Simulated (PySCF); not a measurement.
Geometry relaxation, with input and output: CHF₃

CHF₃ (Methane, trifluoro-), computed with B3LYP/pcSseg-1 tight geometry optimisation and Hessian, gas phase (PySCF 2.14.0).

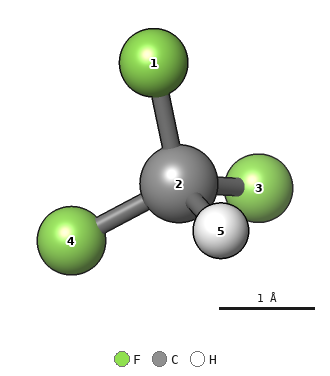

Figure 1. The input geometry (ball-and-stick view, seen at a tilt; atoms are numbered from 1 in the order of the input).

## Key numbers

| quantity | value |
| --- | --- |
| outcome | converged |
| wavenumbers, lowest and highest | 498 and 3136 cm⁻¹ |
| hardware | 1 CPU thread, shared host |
| wall time | 62 s |
| peak memory | 0.39 GiB |

## Input file
```
{"job": {"xc": "B3LYP", "basis": "pcSseg-1", "grid": 2, "temperatures": [100, 200], "kind": "geom"}, "charge": 0, "multiplicity": 1}
F      1.111496    -0.452056    -0.548011
C      0.011047    -0.003482     0.044222
F     -1.025075    -0.692517    -0.419160
F     -0.152325     1.272241    -0.285639
H      0.089346    -0.112776     1.139848
```

The first line tells a small driver script what to run in PySCF; the rest is the geometry in Å.

Run as:
```bash
OMP_NUM_THREADS=1 python <driver script> task.json out
```

## What the program printed
```
step   0  E = -9203.3914469 eV  max force = 0.84690
step   1  E = -9203.4078413 eV  max force = 0.16175
step   2  E = -9203.4081963 eV  max force = 0.01476
step   3  E = -9203.4081997 eV  max force = 0.00507
step   4  E = -9203.4082002 eV  max force = 0.00082
step   5  E = -9203.4082002 eV  max force = 0.00082
harmonic wavenumbers (cm-1): 498.3 498.5 689.4 1137.2 1151.5 1151.9 1395.5 1395.7 3136.5
```

## Trajectory as extended XYZ (Å, eV, eV/Å), 6 frames, from step=0 to step=5
```
5
Properties=species:S:1:pos:R:3:forces:R:3 step=0 energy=-9203.39145
F     1.1115   -0.4521   -0.5480    0.6229  -0.2613  -0.2523
C     0.0110   -0.0035    0.0442    0.0589  -0.0838   0.8469
F    -1.0251   -0.6925   -0.4192   -0.5738  -0.3930  -0.1807
F    -0.1523    1.2722   -0.2856   -0.0862   0.7074  -0.1068
H     0.0893   -0.1128    1.1398   -0.0218   0.0307  -0.3071
5
Properties=species:S:1:pos:R:3:forces:R:3 step=1 energy=-9203.40784
F     1.1259   -0.4585   -0.5484   -0.0794   0.0319   0.0420
C     0.0114   -0.0039    0.0490   -0.0115   0.0159  -0.1618
F    -1.0376   -0.7019   -0.4180    0.0744   0.0500   0.0323
F    -0.1540    1.2876   -0.2828    0.0124  -0.0920   0.0218
H     0.0888   -0.1120    1.1315    0.0041  -0.0059   0.0657
5
Properties=species:S:1:pos:R:3:forces:R:3 step=2 energy=-9203.40820
F     1.1245   -0.4579   -0.5482   -0.0059   0.0019  -0.0010
C     0.0113   -0.0038    0.0477    0.0011  -0.0013   0.0148
F    -1.0364   -0.7010   -0.4179    0.0047   0.0040  -0.0022
F    -0.1538    1.2861   -0.2829    0.0011  -0.0060  -0.0037
H     0.0889   -0.1121    1.1326   -0.0010   0.0014  -0.0079
5
Properties=species:S:1:pos:R:3:forces:R:3 step=3 energy=-9203.40820
F     1.1242   -0.4578   -0.5483    0.0019  -0.0016   0.0016
C     0.0113   -0.0038    0.0480   -0.0004   0.0005  -0.0051
F    -1.0361   -0.7008   -0.4181   -0.0017  -0.0011   0.0012
F    -0.1538    1.2859   -0.2830    0.0005   0.0018   0.0006
H     0.0889   -0.1121    1.1326   -0.0003   0.0005   0.0018
5
Properties=species:S:1:pos:R:3:forces:R:3 step=4 energy=-9203.40820
F     1.1243   -0.4578   -0.5482    0.0000  -0.0008   0.0006
C     0.0113   -0.0038    0.0479    0.0000   0.0000   0.0000
F    -1.0362   -0.7008   -0.4180   -0.0001   0.0002   0.0000
F    -0.1538    1.2859   -0.2830    0.0006  -0.0001  -0.0008
H     0.0889   -0.1121    1.1326   -0.0004   0.0006   0.0002
5
Properties=species:S:1:pos:R:3:forces:R:3 step=5 energy=-9203.40820
F     1.1243   -0.4578   -0.5482    0.0000  -0.0008   0.0006
C     0.0113   -0.0038    0.0479    0.0000   0.0000   0.0000
F    -1.0362   -0.7008   -0.4180   -0.0001   0.0002   0.0000
F    -0.1538    1.2859   -0.2830    0.0006  -0.0001  -0.0008
H     0.0889   -0.1121    1.1326   -0.0004   0.0006   0.0002
```

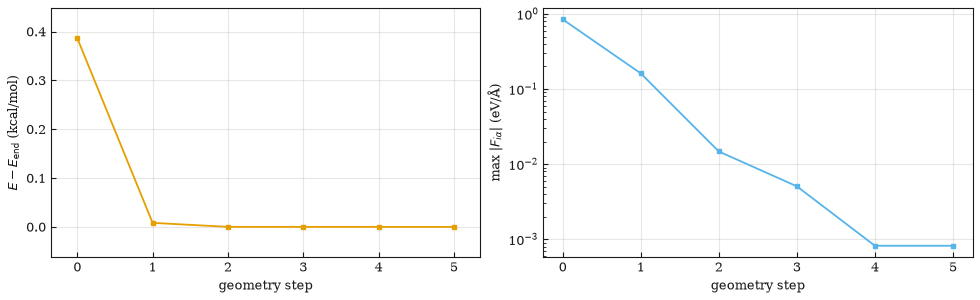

Figure 2. Progress of the relaxation, step by step (steps are counted from 0). The largest moves after the best rigid fit, 0.014 Å, are those of F1, F3 and F4. By element the largest moves are F 0.014 Å, H 0.007 Å, C 0.004 Å. Distances before and after: C2–F3 1.328 → 1.342 Å, C2–H5 1.104 → 1.093 Å. The energy falls by 0.39 kcal/mol in 5 geometry steps. Largest force component: 0.85 eV/Å at the start, 0.00082 eV/Å at the end. (Atoms are counted from 1 in the order of the input.)

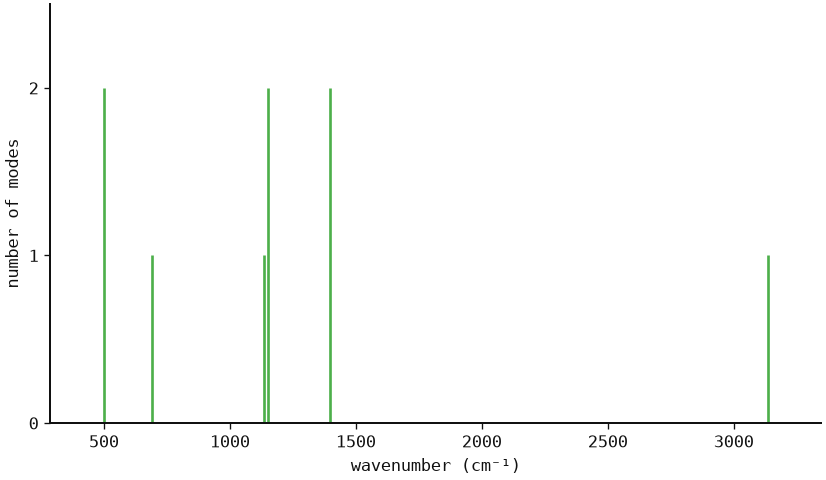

Figure 3. Harmonic vibrational wavenumbers from the force constants; neighbouring modes closer than 12 cm⁻¹ are counted in one stick. 9 modes from 498 to 3136 cm⁻¹, none imaginary.

Hardware: one thread of AMD EPYC 7B13. The machine was shared with other jobs.
